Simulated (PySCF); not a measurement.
## CH₅OSi: energy and gradient calculation

- system: CH₅OSi, multiplicity 2, SMILES C[SiH]O
- method: HF/def2-SVP, UHF (PySCF 2.14.0)

The geometry comes from this level: PBE0-D4/def2-TZVP. Figures and captions count atoms from 1; the log counts them from 0 in places.

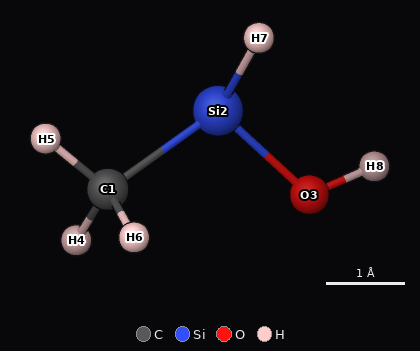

*The input geometry (ball-and-stick view, seen at a tilt; atoms are numbered from 1 in the order of the input).*

Bond lengths as drawn: C–H 1.09 Å, C–Si 1.86 Å, H–O 0.96 Å, H–Si 1.50 Å and O–Si 1.66 Å.

## The input (run.py)
```python
import pyscf.grad
from pyscf import gto, scf

mol = gto.M(
    atom='''
C     -1.300510     1.704155    -0.187839
Si     1.266683    -0.611137    -0.866250
O      0.380213    -3.313824     0.443330
H     -3.077608     1.113049    -1.052766
H     -0.802567     3.565913    -0.927667
H     -1.590394     1.864026     1.853254
H      3.731453     0.251145     0.244531
H      1.566394    -4.681230     0.388150
''',
    verbose=4,
    basis='def2-svp',
    max_memory=1860,
    unit='bohr',
    spin=1,
)

mf = scf.UHF(mol)
mf.conv_tol = 1e-10
mf.kernel()
if not mf.converged:
    mf = mf.newton().run(mf.mo_coeff, mf.mo_occ)

e_final = mf.e_tot
print(f'total energy: {e_final:.8f} hartree')
grad = mf.Gradients().kernel()
dip = mf.dip_moment()
pop, q = mf.mulliken_pop()
```

Command:
```bash
OMP_NUM_THREADS=1 python run.py
```

## Log
```
PySCF version 2.14.0

[INPUT] num. atoms = 8
[INPUT] num. electrons = 33
[INPUT] charge = 0
[INPUT] spin (= nelec alpha-beta = 2S) = 1
[INPUT] symmetry False subgroup None
[INPUT] Mole.unit = bohr
[INPUT] Symbol           X                Y                Z      unit          X                Y                Z       unit  Magmom
[INPUT]  1 C     -0.688200254574   0.901799989875  -0.099400118122 AA   -1.300510000000   1.704155000000  -0.187839000000 Bohr   0.0
[INPUT]  2 Si     0.670299777060  -0.323399773150  -0.458399758959 AA    1.266683000000  -0.611137000000  -0.866250000000 Bohr   0.0
[INPUT]  3 O      0.201200054896  -1.753600141800   0.234600132917 AA    0.380213000000  -3.313824000000   0.443330000000 Bohr   0.0
[INPUT]  4 H     -1.628600017745   0.589000165437  -0.557099775631 AA   -3.077608000000   1.113049000000  -1.052766000000 Bohr   0.0
[INPUT]  5 H     -0.424700166636   1.886999895723  -0.490900235723 AA   -0.802567000000   3.565913000000  -0.927667000000 Bohr   0.0
[INPUT]  6 H     -0.841600261184   0.986400079762   0.980699782846 AA   -1.590394000000   1.864026000000   1.853254000000 Bohr   0.0
[INPUT]  7 H      1.974599891219   0.132900210637   0.129400232563 AA    3.731453000000   0.251145000000   0.244531000000 Bohr   0.0
[INPUT]  8 H      0.828900008122  -2.477200235075   0.205400134419 AA    1.566394000000  -4.681230000000   0.388150000000 Bohr   0.0

nuclear repulsion = 108.449810185539
number of shells = 35
number of NR pGTOs = 119
number of NR cGTOs = 71
basis = def2-svp
ecp = {}

******** <class 'pyscf.scf.uhf.UHF'> ********
method = UHF
initial guess = minao
damping factor = 0
level_shift factor = 0
DIIS = <class 'pyscf.scf.diis.CDIIS'>
diis_start_cycle = 1
diis_space = 8
diis_damp = 0
SCF conv_tol = 1e-10
SCF conv_tol_grad = None
SCF max_cycles = 50
direct_scf = True
direct_scf_tol = 1e-13
number electrons alpha = 17  beta = 16
Set gradient conv threshold to 1e-05
init E= -404.419145583509
  alpha nocc = 17  HOMO = -0.100266994035714  LUMO = 0.0835445391084648
  beta  nocc = 16  HOMO = -0.348353617259447  LUMO = -0.100266994035714

WARN: HOMO -0.100266994035714 >= LUMO -0.100266994035714

cycle= 1 E= -404.326193820679  delta_E= 0.093  |g|= 0.366  |ddm|= 1.91
  alpha nocc = 17  HOMO = -0.29242453626695  LUMO = 0.170107248246161
  beta  nocc = 16  HOMO = -0.410888730908095  LUMO = 0.0510137594344284
  HOMO = -0.292424536267  LUMO = 0.0510137594344  gap/eV = 9.34543
cycle= 2 E= -404.379681545148  delta_E= -0.0535  |g|= 0.209  |ddm|= 0.446
  alpha nocc = 17  HOMO = -0.302450767248139  LUMO = 0.168810427407251
  beta  nocc = 16  HOMO = -0.438131097025193  LUMO = 0.0644955061030004
  HOMO = -0.302450767248  LUMO = 0.064495506103  gap/eV = 9.98512
cycle= 3 E= -404.397476597285  delta_E= -0.0178  |g|= 0.0413  |ddm|= 0.177
  alpha nocc = 17  HOMO = -0.307728446119659  LUMO = 0.175748093117055
  beta  nocc = 16  HOMO = -0.437308851780485  LUMO = 0.0775215601702337
  HOMO = -0.30772844612  LUMO = 0.0775215601702  gap/eV = 10.48319
cycle= 4 E= -404.399188020594  delta_E= -0.00171  |g|= 0.00894  |ddm|= 0.0774
  alpha nocc = 17  HOMO = -0.311086068717529  LUMO = 0.174978943009768
  beta  nocc = 16  HOMO = -0.439270338030115  LUMO = 0.0782672742595905
  HOMO = -0.311086068718  LUMO = 0.0782672742596  gap/eV = 10.59484
cycle= 5 E= -404.399337926222  delta_E= -0.00015  |g|= 0.00353  |ddm|= 0.0242
  alpha nocc = 17  HOMO = -0.311862201550272  LUMO = 0.175130317048656
  beta  nocc = 16  HOMO = -0.439643161342607  LUMO = 0.078778534387979
  HOMO = -0.31186220155  LUMO = 0.078778534388  gap/eV = 10.62988
cycle= 6 E= -404.399367766764  delta_E= -2.98e-05  |g|= 0.00131  |ddm|= 0.0117
  alpha nocc = 17  HOMO = -0.312040914744049  LUMO = 0.17516437159743
  beta  nocc = 16  HOMO = -0.439940563012666  LUMO = 0.0788415670014704
  HOMO = -0.312040914744  LUMO = 0.0788415670015  gap/eV = 10.63645
cycle= 7 E= -404.399371933458  delta_E= -4.17e-06  |g|= 0.000456  |ddm|= 0.00488
  alpha nocc = 17  HOMO = -0.311977634749576  LUMO = 0.175183396574333
  beta  nocc = 16  HOMO = -0.439909620355048  LUMO = 0.0788503044667141
  HOMO = -0.31197763475  LUMO = 0.0788503044667  gap/eV = 10.63497
cycle= 8 E= -404.399372302867  delta_E= -3.69e-07  |g|= 0.000183  |ddm|= 0.00131
  alpha nocc = 17  HOMO = -0.31195015685346  LUMO = 0.175182374445491
  beta  nocc = 16  HOMO = -0.439969245389691  LUMO = 0.0788263989513691
  HOMO = -0.311950156853  LUMO = 0.0788263989514  gap/eV = 10.63357
cycle= 9 E= -404.399372366262  delta_E= -6.34e-08  |g|= 6.87e-05  |ddm|= 0.000534
  alpha nocc = 17  HOMO = -0.31194948524382  LUMO = 0.175183153606856
  beta  nocc = 16  HOMO = -0.439984456037941  LUMO = 0.0788276617102799
  HOMO = -0.311949485244  LUMO = 0.0788276617103  gap/eV = 10.63359
cycle= 10 E= -404.399372377115  delta_E= -1.09e-08  |g|= 2.45e-05  |ddm|= 0.000281
  alpha nocc = 17  HOMO = -0.311947892200403  LUMO = 0.175184744054448
  beta  nocc = 16  HOMO = -0.439987667596797  LUMO = 0.0788302620712589
  HOMO = -0.3119478922  LUMO = 0.0788302620713  gap/eV = 10.63362
cycle= 11 E= -404.399372378487  delta_E= -1.37e-09  |g|= 8.24e-06  |ddm|= 0.00011
  alpha nocc = 17  HOMO = -0.311949176445986  LUMO = 0.175184842727491
  beta  nocc = 16  HOMO = -0.439988655968262  LUMO = 0.0788295287306884
  HOMO = -0.311949176446  LUMO = 0.0788295287307  gap/eV = 10.63363
cycle= 12 E= -404.399372378623  delta_E= -1.36e-10  |g|= 3.6e-06  |ddm|= 2.55e-05
  alpha nocc = 17  HOMO = -0.311948947603335  LUMO = 0.175184837638413
  beta  nocc = 16  HOMO = -0.439988432697597  LUMO = 0.0788297577472186
  HOMO = -0.311948947603  LUMO = 0.0788297577472  gap/eV = 10.63363
cycle= 13 E= -404.399372378646  delta_E= -2.32e-11  |g|= 1.81e-06  |ddm|= 1.04e-05
  alpha nocc = 17  HOMO = -0.311948990525596  LUMO = 0.175184910753035
  beta  nocc = 16  HOMO = -0.439988472275002  LUMO = 0.0788297033751961
  HOMO = -0.311948990526  LUMO = 0.0788297033752  gap/eV = 10.63363
```

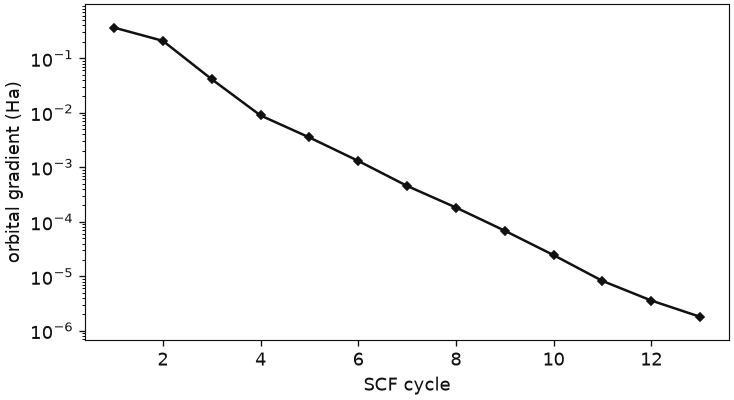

*Convergence of the self-consistent field: orbital gradient against the SCF cycle.*

The residual falls at every step.

```
Extra cycle  E= -404.39937237865  delta_E= -3.75e-12  |g|= 1.17e-06  |ddm|= 2.77e-06
converged SCF energy = -404.39937237865  <S^2> = 0.75282979  2S+1 = 2.0028278
total energy: -404.39937238 hartree

******** <class 'pyscf.grad.uhf.Gradients'> for <class 'pyscf.scf.uhf.UHF'> ********
unit = Eh/Bohr
--------------- UHF gradients ---------------
         x                y                z
0 C     0.0021615329    -0.0044099333     0.0004464919
1 Si    -0.0051336866    -0.0007730944    -0.0018738777
2 O    -0.0127094310     0.0153460911     0.0006690423
3 H     0.0000004948    -0.0001568951    -0.0004054026
4 H     0.0009358956    -0.0004041377    -0.0004435347
5 H     0.0000525272     0.0001061441     0.0008441002
6 H     0.0028653365     0.0007872911     0.0019260242
7 H     0.0118273307    -0.0104954658    -0.0011628436
----------------------------------------------
Dipole moment(X, Y, Z, Debye):  0.74587, -0.15799, -0.44805
 ** Mulliken pop       alpha | beta **
pop of  0 C 1s        0.99450 | 0.99446
pop of  0 C 2s        0.42318 | 0.41695
pop of  0 C 3s        0.16004 | 0.16940
pop of  0 C 2px       0.35198 | 0.34345
pop of  0 C 2py       0.35031 | 0.34136
pop of  0 C 2pz       0.33707 | 0.33509
pop of  0 C 3px       0.19876 | 0.19606
pop of  0 C 3py       0.18701 | 0.18961
pop of  0 C 3pz       0.17563 | 0.18904
pop of  0 C 3dxy      0.00237 | 0.00227
pop of  0 C 3dyz      0.00165 | 0.00148
pop of  0 C 3dz^2     0.00424 | 0.00368
pop of  0 C 3dxz      0.00206 | 0.00167
pop of  0 C 3dx2-y2    0.00215 | 0.00229
pop of  1 Si 1s        0.99972 | 0.99968
pop of  1 Si 2s        0.99580 | 0.99477
pop of  1 Si 3s        0.51420 | 0.41385
pop of  1 Si 4s        0.22566 | 0.03726
pop of  1 Si 2px       0.99047 | 0.99058
pop of  1 Si 2py       0.98994 | 0.98998
pop of  1 Si 2pz       0.99193 | 0.98795
pop of  1 Si 3px       0.21028 | 0.20897
pop of  1 Si 3py       0.17967 | 0.17270
pop of  1 Si 3pz       0.29467 | 0.05117
pop of  1 Si 4px       0.12180 | 0.12303
pop of  1 Si 4py       0.06601 | 0.05885
pop of  1 Si 4pz       0.35823 | 0.04227
pop of  1 Si 3dxy      0.04509 | 0.04574
pop of  1 Si 3dyz      0.02718 | 0.02694
pop of  1 Si 3dz^2     0.03390 | 0.01685
pop of  1 Si 3dxz      0.01706 | 0.01643
pop of  1 Si 3dx2-y2    0.03467 | 0.03512
pop of  2 O 1s        0.99541 | 0.99540
pop of  2 O 2s        0.52622 | 0.51946
pop of  2 O 3s        0.34342 | 0.34828
pop of  2 O 2px       0.48196 | 0.48003
pop of  2 O 2py       0.43392 | 0.43099
pop of  2 O 2pz       0.54444 | 0.48904
pop of  2 O 3px       0.33662 | 0.33955
pop of  2 O 3py       0.25177 | 0.25286
pop of  2 O 3pz       0.38358 | 0.39359
pop of  2 O 3dxy      0.00211 | 0.00211
pop of  2 O 3dyz      0.00060 | 0.00055
pop of  2 O 3dz^2     0.00082 | 0.00084
pop of  2 O 3dxz      0.00056 | 0.00060
pop of  2 O 3dx2-y2    0.00041 | 0.00039
pop of  3 H 1s        0.36934 | 0.36933
pop of  3 H 2s        0.08039 | 0.08380
pop of  3 H 2px       0.00755 | 0.00735
pop of  3 H 2py       0.00292 | 0.00300
pop of  3 H 2pz       0.00318 | 0.00324
pop of  4 H 1s        0.36996 | 0.37174
pop of  4 H 2s        0.08496 | 0.08654
pop of  4 H 2px       0.00277 | 0.00284
pop of  4 H 2py       0.00796 | 0.00784
pop of  4 H 2pz       0.00288 | 0.00291
pop of  5 H 1s        0.37471 | 0.36114
pop of  5 H 2s        0.08535 | 0.07926
pop of  5 H 2px       0.00246 | 0.00250
pop of  5 H 2py       0.00242 | 0.00232
pop of  5 H 2pz       0.00878 | 0.00886
pop of  6 H 1s        0.38980 | 0.35205
pop of  6 H 2s        0.22171 | 0.20180
pop of  6 H 2px       0.00392 | 0.00355
pop of  6 H 2py       0.00058 | 0.00068
pop of  6 H 2pz       0.00119 | 0.00126
pop of  7 H 1s        0.33048 | 0.33401
pop of  7 H 2s        0.02083 | 0.02499
pop of  7 H 2px       0.01307 | 0.01307
pop of  7 H 2py       0.01524 | 0.01508
pop of  7 H 2pz       0.00846 | 0.00822
In total            17.00000 | 16.00000
 ** Mulliken atomic charges   ( Nelec_alpha | Nelec_beta ) **
charge of  0C =     -0.37775  (     3.19095      3.18679 )
charge of  1Si =      0.69159  (     7.09627      6.21214 )
charge of  2O =     -0.55554  (     4.30185      4.25370 )
charge of  3H =      0.06991  (     0.46338      0.46671 )
charge of  4H =      0.05960  (     0.46854      0.47186 )
charge of  5H =      0.07219  (     0.47373      0.45408 )
charge of  6H =     -0.17655  (     0.61720      0.55935 )
charge of  7H =      0.21655  (     0.38808      0.39537 )
```

## Key numbers

| quantity | value |
| --- | --- |
| outcome | converged |
| total energy | −404.399372 hartree |
| basis functions | 71 |
| largest force | 1.025 eV/Å |
| ⟨S²⟩ | 0.753 |
| dipole moment | 0.88 D |
| hardware | 1 thread of Arm Neoverse V2, 24 GiB of memory available, shared host |
| wall time | 2.8 s |
| peak memory | 0.14 GiB |

## Notes

Also noted for this run: the logged alpha LUMO, the gap or both are in doubt.
